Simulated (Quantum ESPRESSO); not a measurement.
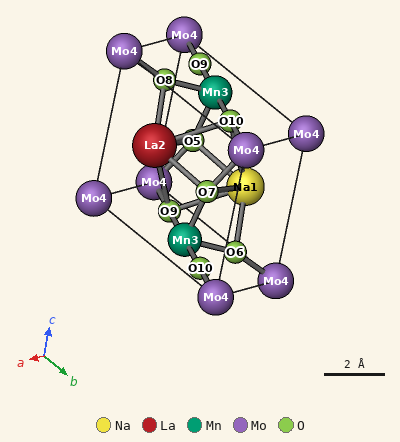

*The structure as given in the input (ball-and-stick view of the cell of the calculation, seen slightly off an axis; atoms are numbered from 1 in the order of the input). An atom can appear more than once, as a periodic image.*

## Run report: NaLaMnMoO₆, relaxation of cell and atoms (part 1 of 3)

The run: relaxation of cell and atoms of NaLaMnMoO₆ (I-4, 10 atoms in the cell). Method and program: Kohn-Sham DFT of a periodic cell, PBE, SSSP 1.3 efficiency PBE, spin-polarised (Quantum ESPRESSO 7.5).

The structure was built on a prototype by a generator; it need not be a known phase.

### Output
```
This program is part of the open-source Quantum ESPRESSO suite
     for quantum simulation of materials; please cite
         "P. Giannozzi et al., J. Phys.:Condens. Matter 21 395502 (2009);
         "P. Giannozzi et al., J. Phys.:Condens. Matter 29 465901 (2017);
         "P. Giannozzi et al., J. Chem. Phys. 152 154105 (2020);
          URL
     in publications or presentations arising from this work. More details at

     file La.paw.z_11.atompaw.wentzcovitch.v1.2.upf: wavefunction(s)  6S 0P 5D 0D 4F 0F renormalized
     file O.pbe-n-kjpaw_psl.0.1.UPF: wavefunction(s)  2P renormalized
     Message from routine setup:
     using ibrav=0 with symmetry is DISCOURAGED, use correct ibrav instead

     K-points division:     npool     =       2
     Subspace diagonalization in iterative solution of the eigenvalue problem:
     a serial algorithm will be used

     --------------------
     sticks:   dense  smooth     PW     G-vecs:    dense   smooth      PW
     Min        3324    1112    344               143468    27628    4832
     Max        3325    1113    345               143469    27629    4833
     Sum        6649    2225    689               286937    55257    9665

     Using Slab Decomposition

     bravais-lattice index     =            0
     lattice parameter (alat)  =      10.3557  a.u.
     unit-cell volume          =     780.3218 (a.u.)^3
     number of atoms/cell      =           10
     number of atomic types    =            5
     number of electrons       =        85.00
     number of Kohn-Sham states=           58
     kinetic-energy cutoff     =      65.0000  Ry
     charge density cutoff     =     780.0000  Ry
     scf convergence threshold =      2.0E-09
     mixing beta               =       0.3000
     number of iterations used =            8  plain     mixing
     energy convergence thresh.=      1.0E-05
     force convergence thresh. =      4.0E-04
     press convergence thresh. =      3.0E-01
     Exchange-correlation= SLA  PW   PBX  PBC
                           (   1   4   3   4   0   0   0)
     nstep                     =           40

     celldm(1)=  10.355656  celldm(2)=   0.000000  celldm(3)=   0.000000
     celldm(4)=   0.000000  celldm(5)=   0.000000  celldm(6)=   0.000000

     crystal axes: (cart. coord. in units of alat)
               a(1) = (  -0.496889   0.496889   0.711479 )
               a(2) = (   0.496889  -0.496889   0.711479 )
               a(3) = (   0.496889   0.496889  -0.711479 )

     reciprocal axes: (cart. coord. in units 2 pi/alat)
               b(1) = (  0.000000  1.006261  0.702761 )
               b(2) = (  1.006261  0.000000  0.702761 )
               b(3) = (  1.006261  1.006261  0.000000 )

     PseudoPot. # 1 for Na read from file:
     na_pbe_v1.5.uspp.F.UPF
     Pseudo is Ultrasoft, Zval =  9.0
     Generated by new atomic code, or converted to UPF format
     Using radial grid of  819 points,  5 beta functions with:
                l(1) =   0
                l(2) =   0
                l(3) =   1
                l(4) =   1
                l(5) =   2
     Q(r) pseudized with  8 coefficients,  rinner =    1.250   1.250   1.250
                                                       1.250   1.250

     PseudoPot. # 2 for La read from file:
     La.paw.z_11.atompaw.wentzcovitch.v1.2.upf
     Pseudo is Projector augmented-wave + core cor, Zval = 11.0
     Generated using ATOMPAW code
     Shape of augmentation charge: BESSEL
     Using radial grid of 1101 points,  8 beta functions with:
                l(1) =   0
                l(2) =   0
                l(3) =   1
                l(4) =   1
                l(5) =   2
                l(6) =   2
                l(7) =   3
                l(8) =   3
     Q(r) pseudized with 0 coefficients

     PseudoPot. # 3 for Mn read from file:
     mn_pbe_v1.5.uspp.F.UPF
     Pseudo is Ultrasoft + core correction, Zval = 15.0
     Generated by new atomic code, or converted to UPF format
     Using radial grid of  859 points,  6 beta functions with:
                l(1) =   0
                l(2) =   0
                l(3) =   1
                l(4) =   1
                l(5) =   2
                l(6) =   2
     Q(r) pseudized with  8 coefficients,  rinner =    0.950   0.950   0.950
                                                       0.950   0.950

     PseudoPot. # 4 for Mo read from file:
     Mo_ONCV_PBE-1.0.oncvpsp.upf
     Pseudo is Norm-conserving, Zval = 14.0
     Generated using ONCVPSP code by D. R. Hamann
     Using radial grid of 1526 points,  6 beta functions with:
                l(1) =   0
                l(2) =   0
                l(3) =   1
                l(4) =   1
                l(5) =   2
                l(6) =   2

     PseudoPot. # 5 for O  read from file:
     O.pbe-n-kjpaw_psl.0.1.UPF
     Pseudo is Projector augmented-wave + core cor, Zval =  6.0
     Generated using "atomic" code by A. Dal Corso  v.5.0.99 svn rev. 10869
     Shape of augmentation charge: BESSEL
     Using radial grid of 1095 points,  4 beta functions with:
                l(1) =   0
                l(2) =   0
                l(3) =   1
                l(4) =   1
     Q(r) pseudized with 0 coefficients

     atomic species   valence    mass     pseudopotential
     Na                9.00    22.98980     Na( 1.00)
     La               11.00   138.90550     La( 1.00)
     Mn               15.00    54.93800     Mn( 1.00)
     Mo               14.00    95.95000     Mo( 1.00)
     O                 6.00    15.99900     O ( 1.00)

     Starting magnetic structure
     atomic species   magnetization
     Na              0.000
     La              0.000
     Mn              0.267
     Mo              0.071
     O               0.000

      4 Sym. Ops. (no inversion) found

   Cartesian axes

     site n.     atom                  positions (alat units)
         1        Na     tau(   1) = (   0.4968889   0.0000000   0.3557396  )
         2        La     tau(   2) = (   0.0000000   0.4968889   0.3557396  )
         3        Mn     tau(   3) = (   0.0000000   0.0000000   0.7114793  )
         4        Mo     tau(   4) = (   0.0000000   0.0000000   0.0000000  )
         5        O      tau(   5) = (   0.2942179   0.2063580   0.0000142  )
         6        O      tau(   6) = (   0.2905310  -0.2026711   0.7114650  )
         7        O      tau(   7) = (   0.2026711   0.2905310   0.7114935  )
         8        O      tau(   8) = (   0.2063580   0.6995600  -0.0000142  )
         9        O      tau(   9) = (   0.0000000   0.0000000   0.3585002  )
        10        O      tau(  10) = (   0.0000000   0.0000000   1.0644584  )

     number of k points=    14  Fermi-Dirac smearing, width (Ry)=  0.0037
                       cart. coord. in units 2pi/alat
        k(    1) = (   0.0000000   0.0000000   0.0000000), wk =   0.0156250
        k(    2) = (   0.2515653   0.2515653   0.0000000), wk =   0.0625000
        k(    3) = (  -0.5031305  -0.5031305   0.0000000), wk =   0.0312500
        k(    4) = (   0.2515653   0.0000000   0.1756903), wk =   0.1250000
        k(    5) = (   0.5031305   0.2515653   0.1756903), wk =   0.1250000
        k(    6) = (  -0.5031305  -0.0000000  -0.3513806), wk =   0.0625000
        k(    7) = (  -0.2515653   0.2515653  -0.3513806), wk =   0.1250000
        k(    8) = (   0.5031305   0.5031305   0.3513806), wk =   0.0312500
        k(    9) = (   0.0000000   0.0000000   0.3513806), wk =   0.0312500
        k(   10) = (  -1.0062611  -0.2515653  -0.1756903), wk =   0.1250000
        k(   11) = (   0.0000000   0.5031305   0.0000000), wk =   0.0625000
        k(   12) = (  -0.7546958  -0.2515653   0.0000000), wk =   0.0625000
        k(   13) = (  -1.0062611  -1.0062611  -0.7027612), wk =   0.0156250
        k(   14) = (   0.2515653   0.5031305  -0.1756903), wk =   0.1250000

     Dense  grid:   286937 G-vectors     FFT dimensions: (  96,  96,  96)

     Smooth grid:    55257 G-vectors     FFT dimensions: (  54,  54,  54)

     Check: negative core charge=   -0.000005
     Generating pointlists ...
     new r_m :   0.1891 (alat units)  1.9585 (a.u.) for type    1
     new r_m :   0.1891 (alat units)  1.9586 (a.u.) for type    2
     new r_m :   0.1456 (alat units)  1.5078 (a.u.) for type    3
     new r_m :   0.1479 (alat units)  1.5314 (a.u.) for type    4
     new r_m :   0.1456 (alat units)  1.5078 (a.u.) for type    5

     Initial potential from superposition of free atoms

     starting charge      84.4841, renormalised to      85.0000

     negative rho (up, down):  3.262E-05 3.357E-05
     Starting wfcs are   84 randomized atomic wfcs
     Checking if some PAW data can be deallocated...

     Self-consistent Calculation

     iteration #  1     ecut=    65.00 Ry     beta= 0.30
     Davidson diagonalization with overlap
     ethr =  1.00E-02,  avg # of iterations =  2.0

     negative rho (up, down):  6.673E-05 7.335E-05

     total energy              =   -1151.86876243 Ry
     estimated scf accuracy    <       3.40334744 Ry

     total magnetization       =     4.27 Bohr mag/cell
     absolute magnetization    =     4.32 Bohr mag/cell

     iteration #  2     ecut=    65.00 Ry     beta= 0.30
     Davidson diagonalization with overlap
     ethr =  4.00E-03,  avg # of iterations =  3.1

     negative rho (up, down):  6.141E-05 7.318E-05

     total energy              =   -1151.99221147 Ry
     estimated scf accuracy    <       3.93256717 Ry

     total magnetization       =     2.36 Bohr mag/cell
     absolute magnetization    =     2.65 Bohr mag/cell

     iteration #  3     ecut=    65.00 Ry     beta= 0.30
     Davidson diagonalization with overlap
     ethr =  4.00E-03,  avg # of iterations =  2.0

     negative rho (up, down):  6.280E-05 7.906E-05

     total energy              =   -1152.54742417 Ry
     estimated scf accuracy    <       2.58174491 Ry

     total magnetization       =     3.06 Bohr mag/cell
     absolute magnetization    =     3.19 Bohr mag/cell

     iteration #  4     ecut=    65.00 Ry     beta= 0.30
     Davidson diagonalization with overlap
     ethr =  3.04E-03,  avg # of iterations =  1.0

     negative rho (up, down):  6.074E-05 7.626E-05

     total energy              =   -1152.69771150 Ry
     estimated scf accuracy    <       0.10579067 Ry

     total magnetization       =     3.16 Bohr mag/cell
     absolute magnetization    =     3.51 Bohr mag/cell

     iteration #  5     ecut=    65.00 Ry     beta= 0.30
     Davidson diagonalization with overlap
     ethr =  1.24E-04,  avg # of iterations =  2.1

     negative rho (up, down):  5.809E-05 7.050E-05

     total energy              =   -1152.71210483 Ry
     estimated scf accuracy    <       0.06099727 Ry

     total magnetization       =     2.81 Bohr mag/cell
     absolute magnetization    =     3.45 Bohr mag/cell

     iteration #  6     ecut=    65.00 Ry     beta= 0.30
     Davidson diagonalization with overlap
     ethr =  7.18E-05,  avg # of iterations =  1.6

     negative rho (up, down):  6.568E-05 7.268E-05

     total energy              =   -1152.71947409 Ry
     estimated scf accuracy    <       0.00656949 Ry

     total magnetization       =     2.65 Bohr mag/cell
     absolute magnetization    =     3.52 Bohr mag/cell

     iteration #  7     ecut=    65.00 Ry     beta= 0.30
     Davidson diagonalization with overlap
     ethr =  7.73E-06,  avg # of iterations = 11.1

     negative rho (up, down):  7.154E-05 7.070E-05

     total energy              =   -1152.72248896 Ry
     estimated scf accuracy    <       0.00837464 Ry

     total magnetization       =     2.43 Bohr mag/cell
     absolute magnetization    =     3.53 Bohr mag/cell

     iteration #  8     ecut=    65.00 Ry     beta= 0.30
     Davidson diagonalization with overlap
     ethr =  7.73E-06,  avg # of iterations =  1.0

     negative rho (up, down):  8.169E-05 6.372E-05

     total energy              =   -1152.72312812 Ry
     estimated scf accuracy    <       0.00873868 Ry

     total magnetization       =     2.33 Bohr mag/cell
     absolute magnetization    =     3.54 Bohr mag/cell

     iteration #  9     ecut=    65.00 Ry     beta= 0.30
     Davidson diagonalization with overlap
     ethr =  7.73E-06,  avg # of iterations =  1.5

     negative rho (up, down):  8.290E-05 6.164E-05

     total energy              =   -1152.72445440 Ry
     estimated scf accuracy    <       0.00120084 Ry

     total magnetization       =     2.19 Bohr mag/cell
     absolute magnetization    =     3.54 Bohr mag/cell

     iteration # 10     ecut=    65.00 Ry     beta= 0.30
     Davidson diagonalization with overlap
     ethr =  1.41E-06,  avg # of iterations =  2.6

     negative rho (up, down):  8.999E-05 5.750E-05

     total energy              =   -1152.72439468 Ry
     estimated scf accuracy    <       0.00412774 Ry

     total magnetization       =     2.07 Bohr mag/cell
     absolute magnetization    =     3.55 Bohr mag/cell

[... 140 further cycles ...]
     iteration # 10     ecut=    65.00 Ry     beta= 0.30
     Davidson diagonalization with overlap
     ethr =  4.22E-08,  avg # of iterations =  4.7

     negative rho (up, down):  1.010E-04 4.977E-05

     total energy              =   -1152.72629218 Ry
     estimated scf accuracy    <       0.00000429 Ry

     total magnetization       =     1.39 Bohr mag/cell
     absolute magnetization    =     3.40 Bohr mag/cell

     iteration # 11     ecut=    65.00 Ry     beta= 0.30
     Davidson diagonalization with overlap
     ethr =  5.05E-09,  avg # of iterations =  5.5

     negative rho (up, down):  1.018E-04 4.950E-05

     total energy              =   -1152.72629761 Ry
     estimated scf accuracy    <       0.00000057 Ry

     total magnetization       =     1.39 Bohr mag/cell
     absolute magnetization    =     3.41 Bohr mag/cell

     iteration # 12     ecut=    65.00 Ry     beta= 0.30
     Davidson diagonalization with overlap
     ethr =  6.70E-10,  avg # of iterations =  4.4

     negative rho (up, down):  1.024E-04 4.941E-05

     total energy              =   -1152.72629887 Ry
     estimated scf accuracy    <       0.00000027 Ry

     total magnetization       =     1.39 Bohr mag/cell
     absolute magnetization    =     3.41 Bohr mag/cell

     iteration # 13     ecut=    65.00 Ry     beta= 0.30
     Davidson diagonalization with overlap
     ethr =  3.15E-10,  avg # of iterations =  2.5

     negative rho (up, down):  1.029E-04 4.934E-05

     total energy              =   -1152.72629930 Ry
     estimated scf accuracy    <       0.00000005 Ry

     total magnetization       =     1.39 Bohr mag/cell
     absolute magnetization    =     3.41 Bohr mag/cell

     iteration # 14     ecut=    65.00 Ry     beta= 0.30
     Davidson diagonalization with overlap
     ethr =  5.30E-11,  avg # of iterations =  5.8

     negative rho (up, down):  1.029E-04 4.931E-05

     total energy              =   -1152.72629951 Ry
     estimated scf accuracy    <          9.2E-09 Ry

     total magnetization       =     1.39 Bohr mag/cell
     absolute magnetization    =     3.41 Bohr mag/cell

     iteration # 15     ecut=    65.00 Ry     beta= 0.30
     Davidson diagonalization with overlap
     ethr =  1.08E-11,  avg # of iterations =  3.3

     negative rho (up, down):  1.029E-04 4.929E-05

     total energy              =   -1152.72629960 Ry
     estimated scf accuracy    <          3.7E-09 Ry

     total magnetization       =     1.39 Bohr mag/cell
     absolute magnetization    =     3.41 Bohr mag/cell

     iteration # 16     ecut=    65.00 Ry     beta= 0.30
     Davidson diagonalization with overlap
     ethr =  4.37E-12,  avg # of iterations =  3.2

     negative rho (up, down):  1.028E-04 4.928E-05

     total energy              =   -1152.72629965 Ry
     estimated scf accuracy    <          1.0E-09 Ry

     total magnetization       =     1.39 Bohr mag/cell
     absolute magnetization    =     3.41 Bohr mag/cell

     iteration # 17     ecut=    65.00 Ry     beta= 0.30
     Davidson diagonalization with overlap
     ethr =  1.21E-12,  avg # of iterations =  3.1

     negative rho (up, down):  1.028E-04 4.926E-05

     total energy              =   -1152.72629967 Ry
     estimated scf accuracy    <          1.3E-10 Ry

     total magnetization       =     1.39 Bohr mag/cell
     absolute magnetization    =     3.41 Bohr mag/cell

     iteration # 18     ecut=    65.00 Ry     beta= 0.30
     Davidson diagonalization with overlap
     ethr =  1.52E-13,  avg # of iterations =  5.0

     negative rho (up, down):  1.028E-04 4.925E-05

     total energy              =   -1152.72629968 Ry
     estimated scf accuracy    <          5.3E-11 Ry

     total magnetization       =     1.39 Bohr mag/cell
     absolute magnetization    =     3.41 Bohr mag/cell

     iteration # 19     ecut=    65.00 Ry     beta= 0.30
     Davidson diagonalization with overlap
     ethr =  1.00E-13,  avg # of iterations =  2.0

     negative rho (up, down):  1.028E-04 4.926E-05

     Magnetic moment per site  (integrated on atomic sphere of radius R)
     atom   1 (R=0.189)  charge=  8.0185  magn=  0.0007
     atom   2 (R=0.189)  charge=  6.6867  magn= -0.0163
     atom   3 (R=0.146)  charge= 11.8631  magn=  1.9784
     atom   4 (R=0.148)  charge=  8.9252  magn= -0.4942
     atom   5 (R=0.146)  charge=  5.3595  magn=  0.0051
     atom   6 (R=0.146)  charge=  5.3595  magn=  0.0051
     atom   7 (R=0.146)  charge=  5.3595  magn=  0.0051
     atom   8 (R=0.146)  charge=  5.3595  magn=  0.0051
     atom   9 (R=0.146)  charge=  5.3550  magn=  0.0038
     atom  10 (R=0.146)  charge=  5.3550  magn=  0.0038

     End of self-consistent calculation

 ------ SPIN UP ------------

          k = 0.0000 0.0000 0.0000 (  6855 PWs)   bands (ev):

   -69.3375 -50.1483 -39.3189 -38.0644 -38.0644 -38.0474 -24.2980 -24.2713
   -24.2713 -20.2187 -11.2577 -11.2577 -11.2359  -7.5134  -6.7838  -6.5937
    -6.2182  -6.2182  -6.1854  -4.0790  -4.0790  -3.8670   4.8527   5.1007
     5.1182   5.9070   5.9860   5.9860   7.1382   7.1382   7.1522   8.6236
     8.7380   8.7380   9.5277   9.5277   9.5703   9.5755   9.7233   9.7233
     9.9706  10.2765  10.2765  12.0633  12.3922  13.5249  13.5249  13.7924
    14.8221  14.8455  14.8455  14.9140  14.9412  15.1120  15.1120  15.4287
    15.9181  16.3078

          k = 0.2518 0.2518 0.0000 (  6891 PWs)   bands (ev):

   -69.3375 -50.1483 -39.3189 -38.0644 -38.0644 -38.0475 -24.2983 -24.2729
   -24.2717 -20.2111 -11.2628 -11.2596 -11.2373  -7.5468  -6.8166  -6.6204
    -6.4688  -6.3419  -6.2555  -3.7868  -3.6786  -3.5876   4.7900   5.0846
     5.5558   5.9334   6.2793   6.3320   6.4982   7.0203   7.0617   7.8587
     7.9629   8.2045   8.3702   9.0967   9.1206   9.4439   9.5455  10.0012
    10.0266  10.8824  10.9168  12.2841  13.2780  13.4509  13.5826  13.7782
    14.7427  14.7738  14.8516  14.8580  14.8829  15.0034  15.0260  16.1637
    16.5641  16.8599

          k =-0.5036-0.5036-0.0000 (  6890 PWs)   bands (ev):

   -69.3375 -50.1483 -39.3189 -38.0644 -38.0644 -38.0475 -24.2985 -24.2744
   -24.2720 -20.2035 -11.2691 -11.2615 -11.2388  -7.6615  -6.9195  -6.6726
    -6.5311  -6.4760  -6.1877  -3.5099  -3.3450  -3.2783   4.4439   5.0674
     5.1888   5.3410   6.4782   6.6314   7.2681   7.3722   7.3867   7.4545
     7.5036   7.7780   8.1533   8.4699   8.6822   9.2259   9.2485   9.9394
    10.0284  11.1075  11.2390  12.2912  13.0988  13.3971  13.8813  13.9070
    14.6870  14.7121  14.7983  14.8290  14.8758  14.9741  14.9794  16.6470
    16.8351  17.0207

          k = 0.2518 0.0000 0.1761 (  6874 PWs)   bands (ev):

   -69.3375 -50.1483 -39.3189 -38.0644 -38.0644 -38.0474 -24.2985 -24.2723
   -24.2714 -20.2131 -11.2610 -11.2584 -11.2375  -7.4957  -6.7999  -6.6307
    -6.5554  -6.2756  -6.1548  -3.9585  -3.8215  -3.5497   5.2192   5.3184
     5.3588   5.9249   6.0592   6.1940   6.5644   6.8991   6.9468   7.8108
     7.8968   8.4510   8.7839   8.9824   9.1717   9.5868   9.7140   9.8096
    10.4819  10.5672  10.6160  12.7847  13.0864  13.4267  13.4706  13.7343
    14.7811  14.7946  14.8299  14.8761  14.9271  14.9624  15.0898  15.9119
    16.3361  16.9107

          k = 0.5036 0.2518 0.1761 (  6873 PWs)   bands (ev):
```

Cost: the PBE cell relaxation behind this (10 atoms in its input) took 49 min of wall time on 4 MPI ranks of Intel Xeon Platinum 8488C (Sapphire Rapids). Launch command: `OMP_NUM_THREADS=1 mpirun -n 4 pw.x -nk 2 -in pw.in > pw.out`. The host was shared, so the time is rough.
